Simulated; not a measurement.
## Molecular dynamics, with input and output: GeHClF$_{2}$ (part 1 of 5)

- system: GeHClF$_{2}$
- method: RKS B3LYP-D4/def2-SVP

It belongs to a series of runs on one base structure; here: dynamics from the start.

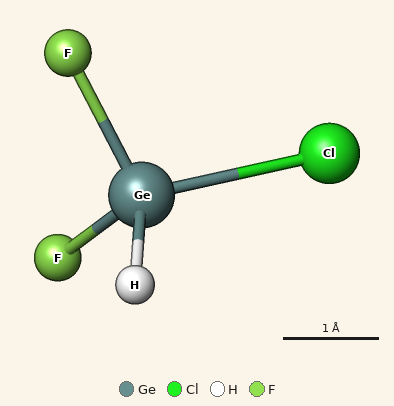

Figure 1. The starting structure (ball-and-stick view, seen at a tilt). Sticks mark near contacts.

**Input file**
```yaml
crystal:
  periodic: [false, false, false]
  atoms:
    - { symbol: Ge, position_ang: [0.061402, 0.0, 0.033619] }
    - { symbol: Cl, position_ang: [-0.035197, 0.0, 2.166113] }
    - { symbol: H, position_ang: [1.47421, 0.0, -0.538505] }
    - { symbol: F, position_ang: [-0.810708, 1.375863, -0.538113] }
    - { symbol: F, position_ang: [-0.810708, -1.375863, -0.538113] }
basis:
  gaussian: { orbitals: def2-SVP }
hamiltonian:
  xc: b3lyp
  dispersion: d4
md:
  timestep: 0.5
  n_steps: 150
  ensemble: nvt_nose_hoover
  temperature: 300.0
  initial_velocities: maxwell_boltzmann
  seed: 212355
  nose_hoover: { tau: 20.0, chain_length: 3 }
```

Machine: 1 thread of Intel Xeon @ 2.50GHz (Skylake/Cascade Lake), 32 GiB of memory available, shared host.

Launch command:
```bash
dft run input.yaml --threads 1 --pin off --max-ram 2048MiB --backend cpu --events-out ev --progress --plain --runs-dir out
```

**Log**
```
Engine: dft, x86_64-unknown-linux-gnu
Functional definition: B3LYP
  parameter a0 = 0.2
  parameter ax = 0.72
  parameter ac = 0.81
  exchange = (1 - a0 - ax)*slater_x + ax*b88_x + a0*exact_x
  correlation = (1 - ac)*vwn_rpa_c + ac*lyp_c
837 factors; integrals over basis functions are off by at most 3.2e-4 eV
mean field evaluation 1: about -74476.4856 eV, gradient 4.8e1 eV
mean field evaluation 2: about -74467.7571 eV, gradient 9.1e1 eV
mean field evaluation 4: about -74480.0542 eV, gradient 2.4e0 eV
mean field evaluation 8: about -74480.0750 eV, gradient 4.7e-2 eV
mean field evaluation 16: about -74480.0750 eV, gradient 1.3e-5 eV
mean field -74480.07495711 eV, -2737.0922702657 hartree, gradient 1.3e-5 eV, S^2 0.000000; 0 other end points of the search recorded, 0 dependent functions left out
the calculation of the forces begins
reference -74480.07515288 eV, -2737.0922774600 hartree; 34, 34 occupied and 49, 49 virtual orbitals, 837 factors
md step     0: t =     0.00 fs  T =   300.0 K  F+E_penalty+E_count = -74480.24300171 eV  E_kin = 0.116334 eV  conserved = -74480.12666771 eV  (27 SCF iters)
these checks for a lower state are left out or cut short: starts, cluster_reference, orbital_swaps, neighbouring_geometries, increment
837 factors; integrals over basis functions are off by at most 3.2e-4 eV
mean field -74480.07484622 eV, -2737.0922661906 hartree, gradient 2.5e-5 eV, S^2 0.000000; 0 other end points of the search recorded, 0 dependent functions left out
the calculation of the forces begins
reference -74480.07504212 eV, -2737.0922733899 hartree; 34, 34 occupied and 49, 49 virtual orbitals, 837 factors
md step     1: t =     0.50 fs  T =   299.7 K  F+E_penalty+E_count = -74480.24289358 eV  E_kin = 0.116227 eV  conserved = -74480.12666690 eV  (24 SCF iters)
[... from here on the SCF iterations and repeated set-up lines of each step are left out, up to the last step ...]
md step     2: t =     1.00 fs  T =   298.0 K  F+E_penalty+E_count = -74480.24220895 eV  E_kin = 0.115545 eV  conserved = -74480.12666376 eV  (24 SCF iters)
md step     3: t =     1.50 fs  T =   294.9 K  F+E_penalty+E_count = -74480.24099801 eV  E_kin = 0.114341 eV  conserved = -74480.12665882 eV  (23 SCF iters)
md step     4: t =     2.00 fs  T =   290.6 K  F+E_penalty+E_count = -74480.23933953 eV  E_kin = 0.112692 eV  conserved = -74480.12665282 eV  (23 SCF iters)
md step     5: t =     2.50 fs  T =   285.5 K  F+E_penalty+E_count = -74480.23732932 eV  E_kin = 0.110696 eV  conserved = -74480.12664657 eV  (24 SCF iters)
md step     6: t =     3.00 fs  T =   279.7 K  F+E_penalty+E_count = -74480.23506729 eV  E_kin = 0.108455 eV  conserved = -74480.12664082 eV  (24 SCF iters)
md step     7: t =     3.50 fs  T =   273.5 K  F+E_penalty+E_count = -74480.23264538 eV  E_kin = 0.106061 eV  conserved = -74480.12663621 eV  (24 SCF iters)
md step     8: t =     4.00 fs  T =   267.1 K  F+E_penalty+E_count = -74480.23013755 eV  E_kin = 0.103591 eV  conserved = -74480.12663312 eV  (24 SCF iters)
md step     9: t =     4.50 fs  T =   260.7 K  F+E_penalty+E_count = -74480.22759341 eV  E_kin = 0.101096 eV  conserved = -74480.12663169 eV  (24 SCF iters)
md step    10: t =     5.00 fs  T =   254.3 K  F+E_penalty+E_count = -74480.22503608 eV  E_kin = 0.098602 eV  conserved = -74480.12663179 eV  (24 SCF iters)
md step    11: t =     5.50 fs  T =   247.8 K  F+E_penalty+E_count = -74480.22246428 eV  E_kin = 0.096110 eV  conserved = -74480.12663303 eV  (24 SCF iters)
md step    12: t =     6.00 fs  T =   241.4 K  F+E_penalty+E_count = -74480.21985857 eV  E_kin = 0.093603 eV  conserved = -74480.12663482 eV  (24 SCF iters)
md step    13: t =     6.50 fs  T =   234.8 K  F+E_penalty+E_count = -74480.21719074 eV  E_kin = 0.091054 eV  conserved = -74480.12663645 eV  (24 SCF iters)
md step    14: t =     7.00 fs  T =   228.1 K  F+E_penalty+E_count = -74480.21443505 eV  E_kin = 0.088441 eV  conserved = -74480.12663717 eV  (24 SCF iters)
md step    15: t =     7.50 fs  T =   221.1 K  F+E_penalty+E_count = -74480.21157977 eV  E_kin = 0.085753 eV  conserved = -74480.12663642 eV  (24 SCF iters)
md step    16: t =     8.00 fs  T =   214.0 K  F+E_penalty+E_count = -74480.20863681 eV  E_kin = 0.083003 eV  conserved = -74480.12663389 eV  (24 SCF iters)
md step    17: t =     8.50 fs  T =   206.9 K  F+E_penalty+E_count = -74480.20564741 eV  E_kin = 0.080233 eV  conserved = -74480.12662934 eV  (24 SCF iters)
md step    18: t =     9.00 fs  T =   199.9 K  F+E_penalty+E_count = -74480.20268338 eV  E_kin = 0.077517 eV  conserved = -74480.12662319 eV  (24 SCF iters)
md step    19: t =     9.50 fs  T =   193.3 K  F+E_penalty+E_count = -74480.19984155 eV  E_kin = 0.074950 eV  conserved = -74480.12661625 eV  (24 SCF iters)
md step    20: t =    10.00 fs  T =   187.3 K  F+E_penalty+E_count = -74480.19723293 eV  E_kin = 0.072644 eV  conserved = -74480.12660971 eV  (24 SCF iters)
md step    21: t =    10.50 fs  T =   182.3 K  F+E_penalty+E_count = -74480.19496627 eV  E_kin = 0.070708 eV  conserved = -74480.12660387 eV  (24 SCF iters)
md step    22: t =    11.00 fs  T =   178.5 K  F+E_penalty+E_count = -74480.19313371 eV  E_kin = 0.069236 eV  conserved = -74480.12660021 eV  (27 SCF iters)
md step    23: t =    11.50 fs  T =   176.1 K  F+E_penalty+E_count = -74480.19179390 eV  E_kin = 0.068287 eV  conserved = -74480.12659934 eV  (21 SCF iters)
md step    24: t =    12.00 fs  T =   175.1 K  F+E_penalty+E_count = -74480.19096230 eV  E_kin = 0.067882 eV  conserved = -74480.12660142 eV  (21 SCF iters)
md step    25: t =    12.50 fs  T =   175.3 K  F+E_penalty+E_count = -74480.19060792 eV  E_kin = 0.067992 eV  conserved = -74480.12660613 eV  (21 SCF iters)
md step    26: t =    13.00 fs  T =   176.8 K  F+E_penalty+E_count = -74480.19065749 eV  E_kin = 0.068552 eV  conserved = -74480.12661230 eV  (24 SCF iters)
md step    27: t =    13.50 fs  T =   179.1 K  F+E_penalty+E_count = -74480.19100833 eV  E_kin = 0.069462 eV  conserved = -74480.12661961 eV  (24 SCF iters)
md step    28: t =    14.00 fs  T =   182.1 K  F+E_penalty+E_count = -74480.19154218 eV  E_kin = 0.070611 eV  conserved = -74480.12662677 eV  (24 SCF iters)
md step    29: t =    14.50 fs  T =   185.4 K  F+E_penalty+E_count = -74480.19214336 eV  E_kin = 0.071886 eV  conserved = -74480.12663271 eV  (24 SCF iters)
md step    30: t =    15.00 fs  T =   188.8 K  F+E_penalty+E_count = -74480.19271392 eV  E_kin = 0.073194 eV  conserved = -74480.12663677 eV  (24 SCF iters)
md step    31: t =    15.50 fs  T =   192.0 K  F+E_penalty+E_count = -74480.19318425 eV  E_kin = 0.074467 eV  conserved = -74480.12663869 eV  (24 SCF iters)
md step    32: t =    16.00 fs  T =   195.1 K  F+E_penalty+E_count = -74480.19351771 eV  E_kin = 0.075671 eV  conserved = -74480.12663859 eV  (24 SCF iters)
md step    33: t =    16.50 fs  T =   198.1 K  F+E_penalty+E_count = -74480.19370915 eV  E_kin = 0.076801 eV  conserved = -74480.12663683 eV  (24 SCF iters)
md step    34: t =    17.00 fs  T =   200.8 K  F+E_penalty+E_count = -74480.19377833 eV  E_kin = 0.077878 eV  conserved = -74480.12663416 eV  (24 SCF iters)
md step    35: t =    17.50 fs  T =   203.6 K  F+E_penalty+E_count = -74480.19375944 eV  E_kin = 0.078938 eV  conserved = -74480.12663146 eV  (24 SCF iters)
md step    36: t =    18.00 fs  T =   206.3 K  F+E_penalty+E_count = -74480.19368867 eV  E_kin = 0.080018 eV  conserved = -74480.12662938 eV  (24 SCF iters)
md step    37: t =    18.50 fs  T =   209.3 K  F+E_penalty+E_count = -74480.19359266 eV  E_kin = 0.081149 eV  conserved = -74480.12662854 eV  (24 SCF iters)
md step    38: t =    19.00 fs  T =   212.3 K  F+E_penalty+E_count = -74480.19347850 eV  E_kin = 0.082339 eV  conserved = -74480.12662934 eV  (24 SCF iters)
md step    39: t =    19.50 fs  T =   215.5 K  F+E_penalty+E_count = -74480.19332711 eV  E_kin = 0.083575 eV  conserved = -74480.12663186 eV  (24 SCF iters)
md step    40: t =    20.00 fs  T =   218.7 K  F+E_penalty+E_count = -74480.19309112 eV  E_kin = 0.084811 eV  conserved = -74480.12663601 eV  (24 SCF iters)
md step    41: t =    20.50 fs  T =   221.7 K  F+E_penalty+E_count = -74480.19269676 eV  E_kin = 0.085978 eV  conserved = -74480.12664117 eV  (24 SCF iters)
md step    42: t =    21.00 fs  T =   224.3 K  F+E_penalty+E_count = -74480.19205129 eV  E_kin = 0.086984 eV  conserved = -74480.12664672 eV  (24 SCF iters)
md step    43: t =    21.50 fs  T =   226.2 K  F+E_penalty+E_count = -74480.19105332 eV  E_kin = 0.087727 eV  conserved = -74480.12665181 eV  (24 SCF iters)
md step    44: t =    22.00 fs  T =   227.2 K  F+E_penalty+E_count = -74480.18960634 eV  E_kin = 0.088109 eV  conserved = -74480.12665554 eV  (24 SCF iters)
md step    45: t =    22.50 fs  T =   227.0 K  F+E_penalty+E_count = -74480.18763310 eV  E_kin = 0.088045 eV  conserved = -74480.12665709 eV  (28 SCF iters)
md step    46: t =    23.00 fs  T =   225.6 K  F+E_penalty+E_count = -74480.18508881 eV  E_kin = 0.087485 eV  conserved = -74480.12665587 eV  (24 SCF iters)
md step    47: t =    23.50 fs  T =   222.8 K  F+E_penalty+E_count = -74480.18197093 eV  E_kin = 0.086416 eV  conserved = -74480.12665168 eV  (24 SCF iters)
md step    48: t =    24.00 fs  T =   218.9 K  F+E_penalty+E_count = -74480.17832328 eV  E_kin = 0.084870 eV  conserved = -74480.12664477 eV  (24 SCF iters)
md step    49: t =    24.50 fs  T =   213.8 K  F+E_penalty+E_count = -74480.17423315 eV  E_kin = 0.082924 eV  conserved = -74480.12663594 eV  (24 SCF iters)
md step    50: t =    25.00 fs  T =   208.1 K  F+E_penalty+E_count = -74480.16982062 eV  E_kin = 0.080685 eV  conserved = -74480.12662612 eV  (24 SCF iters)
md step    51: t =    25.50 fs  T =   201.9 K  F+E_penalty+E_count = -74480.16522248 eV  E_kin = 0.078283 eV  conserved = -74480.12661676 eV  (23 SCF iters)
md step    52: t =    26.00 fs  T =   195.6 K  F+E_penalty+E_count = -74480.16057145 eV  E_kin = 0.075843 eV  conserved = -74480.12660904 eV  (24 SCF iters)
md step    53: t =    26.50 fs  T =   189.5 K  F+E_penalty+E_count = -74480.15597609 eV  E_kin = 0.073471 eV  conserved = -74480.12660347 eV  (24 SCF iters)
md step    54: t =    27.00 fs  T =   183.7 K  F+E_penalty+E_count = -74480.15150686 eV  E_kin = 0.071234 eV  conserved = -74480.12660147 eV  (24 SCF iters)
md step    55: t =    27.50 fs  T =   178.3 K  F+E_penalty+E_count = -74480.14718544 eV  E_kin = 0.069156 eV  conserved = -74480.12660233 eV  (24 SCF iters)
md step    56: t =    28.00 fs  T =   173.3 K  F+E_penalty+E_count = -74480.14298858 eV  E_kin = 0.067215 eV  conserved = -74480.12660532 eV  (24 SCF iters)
md step    57: t =    28.50 fs  T =   168.5 K  F+E_penalty+E_count = -74480.13885854 eV  E_kin = 0.065351 eV  conserved = -74480.12660900 eV  (24 SCF iters)
md step    58: t =    29.00 fs  T =   163.7 K  F+E_penalty+E_count = -74480.13472173 eV  E_kin = 0.063490 eV  conserved = -74480.12661213 eV  (24 SCF iters)
md step    59: t =    29.50 fs  T =   158.7 K  F+E_penalty+E_count = -74480.13050964 eV  E_kin = 0.061555 eV  conserved = -74480.12661359 eV  (24 SCF iters)
md step    60: t =    30.00 fs  T =   153.4 K  F+E_penalty+E_count = -74480.12617856 eV  E_kin = 0.059494 eV  conserved = -74480.12661241 eV  (24 SCF iters)
md step    61: t =    30.50 fs  T =   147.7 K  F+E_penalty+E_count = -74480.12172432 eV  E_kin = 0.057291 eV  conserved = -74480.12660780 eV  (24 SCF iters)
md step    62: t =    31.00 fs  T =   141.8 K  F+E_penalty+E_count = -74480.11719131 eV  E_kin = 0.054976 eV  conserved = -74480.12660087 eV  (24 SCF iters)
md step    63: t =    31.50 fs  T =   135.7 K  F+E_penalty+E_count = -74480.11266862 eV  E_kin = 0.052627 eV  conserved = -74480.12659186 eV  (24 SCF iters)
md step    64: t =    32.00 fs  T =   129.9 K  F+E_penalty+E_count = -74480.10828299 eV  E_kin = 0.050362 eV  conserved = -74480.12658183 eV  (24 SCF iters)
md step    65: t =    32.50 fs  T =   124.6 K  F+E_penalty+E_count = -74480.10418342 eV  E_kin = 0.048326 eV  conserved = -74480.12657197 eV  (24 SCF iters)
md step    66: t =    33.00 fs  T =   120.4 K  F+E_penalty+E_count = -74480.10052277 eV  E_kin = 0.046676 eV  conserved = -74480.12656349 eV  (24 SCF iters)
md step    67: t =    33.50 fs  T =   117.5 K  F+E_penalty+E_count = -74480.09743845 eV  E_kin = 0.045560 eV  conserved = -74480.12655743 eV  (24 SCF iters)
md step    68: t =    34.00 fs  T =   116.3 K  F+E_penalty+E_count = -74480.09503485 eV  E_kin = 0.045099 eV  conserved = -74480.12655456 eV  (21 SCF iters)
md step    69: t =    34.50 fs  T =   117.0 K  F+E_penalty+E_count = -74480.09336939 eV  E_kin = 0.045371 eV  conserved = -74480.12655527 eV  (28 SCF iters)
md step    70: t =    35.00 fs  T =   119.7 K  F+E_penalty+E_count = -74480.09244433 eV  E_kin = 0.046405 eV  conserved = -74480.12655946 eV  (20 SCF iters)
md step    71: t =    35.50 fs  T =   124.2 K  F+E_penalty+E_count = -74480.09220505 eV  E_kin = 0.048169 eV  conserved = -74480.12656664 eV  (21 SCF iters)
md step    72: t =    36.00 fs  T =   130.4 K  F+E_penalty+E_count = -74480.09254586 eV  E_kin = 0.050577 eV  conserved = -74480.12657588 eV  (20 SCF iters)
md step    73: t =    36.50 fs  T =   138.0 K  F+E_penalty+E_count = -74480.09332295 eV  E_kin = 0.053500 eV  conserved = -74480.12658589 eV  (23 SCF iters)
md step    74: t =    37.00 fs  T =   146.4 K  F+E_penalty+E_count = -74480.09437354 eV  E_kin = 0.056783 eV  conserved = -74480.12659519 eV  (24 SCF iters)
md step    75: t =    37.50 fs  T =   155.4 K  F+E_penalty+E_count = -74480.09553925 eV  E_kin = 0.060264 eV  conserved = -74480.12660234 eV  (24 SCF iters)
md step    76: t =    38.00 fs  T =   164.5 K  F+E_penalty+E_count = -74480.09669046 eV  E_kin = 0.063806 eV  conserved = -74480.12660618 eV  (24 SCF iters)
md step    77: t =    38.50 fs  T =   173.6 K  F+E_penalty+E_count = -74480.09774713 eV  E_kin = 0.067314 eV  conserved = -74480.12660581 eV  (24 SCF iters)
md step    78: t =    39.00 fs  T =   182.5 K  F+E_penalty+E_count = -74480.09869270 eV  E_kin = 0.070753 eV  conserved = -74480.12660144 eV  (24 SCF iters)
md step    79: t =    39.50 fs  T =   191.2 K  F+E_penalty+E_count = -74480.09957561 eV  E_kin = 0.074154 eV  conserved = -74480.12659453 eV  (24 SCF iters)
md step    80: t =    40.00 fs  T =   200.1 K  F+E_penalty+E_count = -74480.10049442 eV  E_kin = 0.077602 eV  conserved = -74480.12658562 eV  (24 SCF iters)
md step    81: t =    40.50 fs  T =   209.4 K  F+E_penalty+E_count = -74480.10157520 eV  E_kin = 0.081209 eV  conserved = -74480.12657762 eV  (23 SCF iters)
md step    82: t =    41.00 fs  T =   219.4 K  F+E_penalty+E_count = -74480.10293328 eV  E_kin = 0.085084 eV  conserved = -74480.12657275 eV  (24 SCF iters)
md step    83: t =    41.50 fs  T =   230.3 K  F+E_penalty+E_count = -74480.10463659 eV  E_kin = 0.089290 eV  conserved = -74480.12657283 eV  (24 SCF iters)
md step    84: t =    42.00 fs  T =   241.9 K  F+E_penalty+E_count = -74480.10667546 eV  E_kin = 0.093814 eV  conserved = -74480.12657905 eV  (24 SCF iters)
md step    85: t =    42.50 fs  T =   254.1 K  F+E_penalty+E_count = -74480.10894577 eV  E_kin = 0.098549 eV  conserved = -74480.12659040 eV  (24 SCF iters)
md step    86: t =    43.00 fs  T =   266.4 K  F+E_penalty+E_count = -74480.11125519 eV  E_kin = 0.103295 eV  conserved = -74480.12660560 eV  (24 SCF iters)
md step    87: t =    43.50 fs  T =   278.0 K  F+E_penalty+E_count = -74480.11334573 eV  E_kin = 0.107786 eV  conserved = -74480.12662219 eV  (24 SCF iters)
md step    88: t =    44.00 fs  T =   288.1 K  F+E_penalty+E_count = -74480.11493218 eV  E_kin = 0.111722 eV  conserved = -74480.12663742 eV  (25 SCF iters)
md step    89: t =    44.50 fs  T =   296.1 K  F+E_penalty+E_count = -74480.11574569 eV  E_kin = 0.114819 eV  conserved = -74480.12664878 eV  (25 SCF iters)
md step    90: t =    45.00 fs  T =   301.3 K  F+E_penalty+E_count = -74480.11557423 eV  E_kin = 0.116845 eV  conserved = -74480.12665475 eV  (25 SCF iters)
md step    91: t =    45.50 fs  T =   303.4 K  F+E_penalty+E_count = -74480.11429079 eV  E_kin = 0.117658 eV  conserved = -74480.12665456 eV  (24 SCF iters)
md step    92: t =    46.00 fs  T =   302.3 K  F+E_penalty+E_count = -74480.11186689 eV  E_kin = 0.117215 eV  conserved = -74480.12664847 eV  (25 SCF iters)
md step    93: t =    46.50 fs  T =   298.0 K  F+E_penalty+E_count = -74480.10836993 eV  E_kin = 0.115574 eV  conserved = -74480.12663773 eV  (28 SCF iters)
md step    94: t =    47.00 fs  T =   291.1 K  F+E_penalty+E_count = -74480.10394625 eV  E_kin = 0.112875 eV  conserved = -74480.12662396 eV  (24 SCF iters)
md step    95: t =    47.50 fs  T =   281.9 K  F+E_penalty+E_count = -74480.09879576 eV  E_kin = 0.109319 eV  conserved = -74480.12660899 eV  (23 SCF iters)
md step    96: t =    48.00 fs  T =   271.1 K  F+E_penalty+E_count = -74480.09314216 eV  E_kin = 0.105135 eV  conserved = -74480.12659467 eV  (24 SCF iters)
md step    97: t =    48.50 fs  T =   259.3 K  F+E_penalty+E_count = -74480.08720339 eV  E_kin = 0.100547 eV  conserved = -74480.12658241 eV  (24 SCF iters)
md step    98: t =    49.00 fs  T =   246.9 K  F+E_penalty+E_count = -74480.08116724 eV  E_kin = 0.095753 eV  conserved = -74480.12657384 eV  (24 SCF iters)
md step    99: t =    49.50 fs  T =   234.4 K  F+E_penalty+E_count = -74480.07517105 eV  E_kin = 0.090903 eV  conserved = -74480.12656863 eV  (24 SCF iters)
md step   100: t =    50.00 fs  T =   222.0 K  F+E_penalty+E_count = -74480.06929468 eV  E_kin = 0.086087 eV  conserved = -74480.12656718 eV  (24 SCF iters)
md step   101: t =    50.50 fs  T =   209.8 K  F+E_penalty+E_count = -74480.06355835 eV  E_kin = 0.081337 eV  conserved = -74480.12656881 eV  (24 SCF iters)
md step   102: t =    51.00 fs  T =   197.6 K  F+E_penalty+E_count = -74480.05793241 eV  E_kin = 0.076633 eV  conserved = -74480.12657251 eV  (24 SCF iters)
md step   103: t =    51.50 fs  T =   185.5 K  F+E_penalty+E_count = -74480.05235447 eV  E_kin = 0.071921 eV  conserved = -74480.12657660 eV  (24 SCF iters)
md step   104: t =    52.00 fs  T =   173.1 K  F+E_penalty+E_count = -74480.04675446 eV  E_kin = 0.067137 eV  conserved = -74480.12657936 eV  (23 SCF iters)
md step   105: t =    52.50 fs  T =   160.5 K  F+E_penalty+E_count = -74480.04108284 eV  E_kin = 0.062237 eV  conserved = -74480.12657901 eV  (23 SCF iters)
```

Timing: the B3LYP-D4/def2-SVP dynamics run behind this (5 atoms in its input) needed 9.2 min of wall time on one thread of Intel Xeon Platinum 8259CL (Skylake/Cascade Lake). The machine was shared, so the time is rough. The program was a development build.
